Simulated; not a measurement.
# Density of states of glassy 85GeO₂-15Al₂O₃ (mol %)

Glassy 85GeO₂-15Al₂O₃ (mol %). The cell has 86 atoms. It was melted and quenched with a classical force field, then relaxed with the functional used here. Computed with PBEsol (a plane-wave cutoff of 420 eV and the Γ point alone). The curves show what each element contributes.

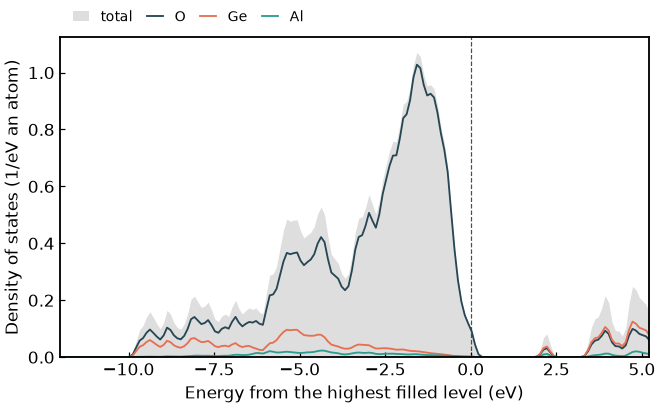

Filled and empty levels are 2.2 eV apart. Only the Γ point was run; other k-points may narrow this a little. The uppermost 1.5 eV of filled states are almost all O p. The lone peak at 2.2 eV is a single level: the Γ point catches only the bottom of that band, and more k-points would fill the empty stretch above it. PBEsol as a rule gives too small a gap. Another cell of the same composition would give somewhat different levels, above all at the edges of the gap, where single levels can stand apart from the rest.

Measured cost: 30 s on 4 threads of Arm Neoverse V1, shared host (SCF and DOS, PBEsol, Al4Ge11O28, 86 atoms, k-mesh 1×1×1, cutoff 420 eV).
